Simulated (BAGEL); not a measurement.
# HF/cc-pVDZ (density fitting with cc-pvqz-jkfit) run of C3H10Si (trimethylsilane)

Aim: the vertical ionisation energy of C3H10Si (trimethylsilane) at HF/cc-pVDZ (density fitting with cc-pvqz-jkfit), from 2 runs. 

The results are computed with BAGEL 1.2.2.

1 further run of the same task is left out (set aside as unsound or not needed).

## (1) The system as given

C3H10Si has 14 atoms, charge 0, and is taken as a singlet. SMILES: `C[SiH](C)C`. Geometry: relaxed at PBE0-D4/def2-TZVP.

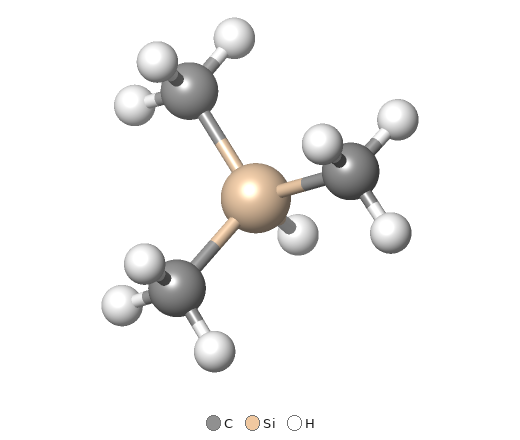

Viewed from a chosen angle; carbon grey, silicon light orange, hydrogen white.

## (2) A single-point energy at HF/cc-pVDZ (density fitting with cc-pvqz-jkfit)

Contents of job.json:

```json
{ "bagel": [

{
  "title": "molecule",
  "basis": "cc-pvdz.json",
  "df_basis": "cc-pvqz-jkfit",
  "angstrom": "true",
  "geometry": [
    { "atom": "C", "xyz": [      -0.956800,       1.082600,      -1.038400 ] },
    { "atom": "Si", "xyz": [      -0.338800,      -0.014600,       0.348900 ] },
    { "atom": "C", "xyz": [       1.239400,       0.684100,       1.077800 ] },
    { "atom": "C", "xyz": [      -0.051300,      -1.756700,      -0.277600 ] },
    { "atom": "H", "xyz": [      -1.888100,       0.697200,      -1.460900 ] },
    { "atom": "H", "xyz": [      -1.145900,       2.098700,      -0.683100 ] },
    { "atom": "H", "xyz": [      -0.221600,       1.141300,      -1.845900 ] },
    { "atom": "H", "xyz": [      -1.379500,      -0.059300,       1.420400 ] },
    { "atom": "H", "xyz": [       2.029000,       0.733500,       0.322800 ] },
    { "atom": "H", "xyz": [       1.601800,       0.063500,       1.901200 ] },
    { "atom": "H", "xyz": [       1.081800,       1.694100,       1.464300 ] },
    { "atom": "H", "xyz": [      -0.968800,      -2.184000,      -0.689800 ] },
    { "atom": "H", "xyz": [       0.706900,      -1.767300,      -1.065700 ] },
    { "atom": "H", "xyz": [       0.291900,      -2.413100,       0.526000 ] }
  ]
},

{
  "title": "hf"
},

{
  "title": "print",
  "file": "orbitals.molden",
  "orbitals": "true"
}

]}
```

The basis set cc-pVDZ is read from a file made from the Basis Set Exchange's data (not shown).

Launch:

```console
BAGEL_NUM_THREADS=1 BAGEL job.json > job.out
```

The program printed:

```text
* using 1 threads per process

  ===============================================================
  ===============================================================

  *** Geometry ***

  { "atom" : "C", "xyz" : [     -1.808090,      2.045818,     -1.962292 ] },
  { "atom" : "Si", "xyz" : [     -0.640239,     -0.027590,      0.659325 ] },
  { "atom" : "C", "xyz" : [      2.342127,      1.292762,      2.036747 ] },
  { "atom" : "C", "xyz" : [     -0.096943,     -3.319682,     -0.524588 ] },
  { "atom" : "H", "xyz" : [     -3.567992,      1.317517,     -2.760701 ] },
  { "atom" : "H", "xyz" : [     -2.165437,      3.965968,     -1.290872 ] },
  { "atom" : "H", "xyz" : [     -0.418763,      2.156744,     -3.488245 ] },
  { "atom" : "H", "xyz" : [     -2.606877,     -0.112061,      2.684167 ] },
  { "atom" : "H", "xyz" : [      3.834254,      1.386114,      0.610004 ] },
  { "atom" : "H", "xyz" : [      3.026963,      0.119998,      3.592747 ] },
  { "atom" : "H", "xyz" : [      2.044306,      3.201385,      2.767126 ] },
  { "atom" : "H", "xyz" : [     -1.830767,     -4.127162,     -1.303533 ] },
  { "atom" : "H", "xyz" : [      1.335847,     -3.339713,     -2.013881 ] },
  { "atom" : "H", "xyz" : [      0.551611,     -4.560098,      0.993996 ] },

  Number of auxiliary basis functions:      976

  Since a DF basis is specified, we compute 2- and 3-index integrals:
    o Being stored without compression. Storage requirement is 0.094 GB

  Number of basis functions:      110
  Number of electrons      :       42

    * METHOD: MOLECULE                             1.08

  *** RHF ***

  === Nuclear Repulsion ===
   175.3326318543

      * DIIS with orbital gradients will be used.

  === RHF iteration (cc-pvdz.json) ===
      0       -408.14747168          0.01474713           0.26
      1       -408.35179268          0.00611267           0.26
      2       -408.38570228          0.00136479           0.31
      3       -408.38779305          0.00011320           0.24
      4       -408.38781053          0.00002953           0.25
      5       -408.38781190          0.00000601           0.22
      6       -408.38781194          0.00000096           0.28
      7       -408.38781194          0.00000013           0.24
      8       -408.38781194          0.00000003           0.21
      9       -408.38781194          0.00000001           0.22
    * SCF iteration converged.

    * Permanent dipole moment:
           (   -0.155868,    -0.006540,     0.160325) a.u.

    * METHOD: HF                                   2.98

    * METHOD: PRINT                                0.02

  ===============================================================
```

Wall time 5.1 s (1 thread of Intel Xeon 6975P-C (Granite Rapids), shared host); peak memory 0.28 GiB.

## (3) The doublet cation at the same level

Contents of input.json:

```json
{ "bagel": [

{
  "title": "molecule",
  "basis": "cc-pvdz.json",
  "df_basis": "cc-pvqz-jkfit",
  "angstrom": true,
  "geometry": [
    { "atom": "C", "xyz": [   -0.956800,    1.082600,   -1.038400 ] },
    { "atom": "Si", "xyz": [   -0.338800,   -0.014600,    0.348900 ] },
    { "atom": "C", "xyz": [    1.239400,    0.684100,    1.077800 ] },
    { "atom": "C", "xyz": [   -0.051300,   -1.756700,   -0.277600 ] },
    { "atom": "H", "xyz": [   -1.888100,    0.697200,   -1.460900 ] },
    { "atom": "H", "xyz": [   -1.145900,    2.098700,   -0.683100 ] },
    { "atom": "H", "xyz": [   -0.221600,    1.141300,   -1.845900 ] },
    { "atom": "H", "xyz": [   -1.379500,   -0.059300,    1.420400 ] },
    { "atom": "H", "xyz": [    2.029000,    0.733500,    0.322800 ] },
    { "atom": "H", "xyz": [    1.601800,    0.063500,    1.901200 ] },
    { "atom": "H", "xyz": [    1.081800,    1.694100,    1.464300 ] },
    { "atom": "H", "xyz": [   -0.968800,   -2.184000,   -0.689800 ] },
    { "atom": "H", "xyz": [    0.706900,   -1.767300,   -1.065700 ] },
    { "atom": "H", "xyz": [    0.291900,   -2.413100,    0.526000 ] }
  ]
},
{ "title": "uhf", "charge": 1, "nopen": 1 },
{ "title": "print", "file": "orbitals.molden", "orbitals": true }

]}
```

The basis set cc-pVDZ is read from a file made from the Basis Set Exchange's data (not shown).

Launch:

```console
BAGEL_NUM_THREADS=1 BAGEL input.json > input.out
```

The program printed:

```text
* using 1 threads per process

  ===============================================================
  ===============================================================

  *** Geometry ***

  { "atom" : "C", "xyz" : [     -1.808090,      2.045818,     -1.962292 ] },
  { "atom" : "Si", "xyz" : [     -0.640239,     -0.027590,      0.659325 ] },
  { "atom" : "C", "xyz" : [      2.342127,      1.292762,      2.036747 ] },
  { "atom" : "C", "xyz" : [     -0.096943,     -3.319682,     -0.524588 ] },
  { "atom" : "H", "xyz" : [     -3.567992,      1.317517,     -2.760701 ] },
  { "atom" : "H", "xyz" : [     -2.165437,      3.965968,     -1.290872 ] },
  { "atom" : "H", "xyz" : [     -0.418763,      2.156744,     -3.488245 ] },
  { "atom" : "H", "xyz" : [     -2.606877,     -0.112061,      2.684167 ] },
  { "atom" : "H", "xyz" : [      3.834254,      1.386114,      0.610004 ] },
  { "atom" : "H", "xyz" : [      3.026963,      0.119998,      3.592747 ] },
  { "atom" : "H", "xyz" : [      2.044306,      3.201385,      2.767126 ] },
  { "atom" : "H", "xyz" : [     -1.830767,     -4.127162,     -1.303533 ] },
  { "atom" : "H", "xyz" : [      1.335847,     -3.339713,     -2.013881 ] },
  { "atom" : "H", "xyz" : [      0.551611,     -4.560098,      0.993996 ] },

  Number of auxiliary basis functions:      976

  Since a DF basis is specified, we compute 2- and 3-index integrals:
    o Being stored without compression. Storage requirement is 0.094 GB

  Number of basis functions:      110
  Number of electrons      :       42

    * METHOD: MOLECULE                             1.21

  *** Open-shell HF ***

  === Nuclear Repulsion ===
   175.3326318543

      * DIIS with orbital gradients will be used.

  === UHF iteration (cc-pvdz.json) ===
      0       -407.77773695          0.02419525           0.69
      1       -407.96162175          0.01098883           0.45
      2       -407.99067922          0.00474849           0.43
      3       -407.99747321          0.00146962           0.53
      4       -407.99968215          0.00059488           0.49
      5       -408.00019638          0.00014136           0.43
      6       -408.00023013          0.00004210           0.40
      7       -408.00023603          0.00002068           0.52
      8       -408.00023896          0.00000619           0.48
      9       -408.00023930          0.00000283           0.46
     10       -408.00023940          0.00000104           0.49
     11       -408.00023941          0.00000041           0.43
     12       -408.00023941          0.00000019           0.42
     13       -408.00023941          0.00000014           0.50
     14       -408.00023941          0.00000013           0.56
     15       -408.00023941          0.00000012           0.49
     16       -408.00023941          0.00000011           0.43
     17       -408.00023941          0.00000010           0.41
     18       -408.00023941          0.00000007           0.42
     19       -408.00023941          0.00000004           0.43
     20       -408.00023941          0.00000002           0.42
     21       -408.00023941          0.00000001           0.50
    * SCF iteration converged.

    * S^2 (UHF) is 0.7652

    * Permanent dipole moment:
           (    0.625586,     0.026448,    -0.642952) a.u.

    * METHOD: UHF                                 10.84

    * METHOD: PRINT                                0.02

  ===============================================================
```

Wall time 13 s (1 thread of Intel Xeon 6975P-C (Granite Rapids), shared host); peak memory 0.28 GiB.

## (4) Results

Level: HF/cc-pVDZ (density fitting with cc-pvqz-jkfit).

| quantity | value |
| --- | --- |
| singlet C3H10Si: total energy | -408.38781 Eh |
| singlet C3H10Si: dipole moment | 0.57 D |
| singlet C3H10Si: HOMO energy | -11.66 eV |
| singlet C3H10Si: LUMO energy | 4.62 eV |
| singlet C3H10Si: HOMO–LUMO gap | 16.28 eV |
| doublet cation: total energy | -408.00024 Eh |
| doublet cation: ⟨S²⟩ | 0.765 |
| vertical ionisation energy (to the doublet cation) | 10.546 eV |

In words: The vertical ionisation energy comes to 10.55 eV (1018 kJ/mol). −ε(HOMO) before ionisation, 11.66 eV, is 1.12 eV above this ionisation energy.
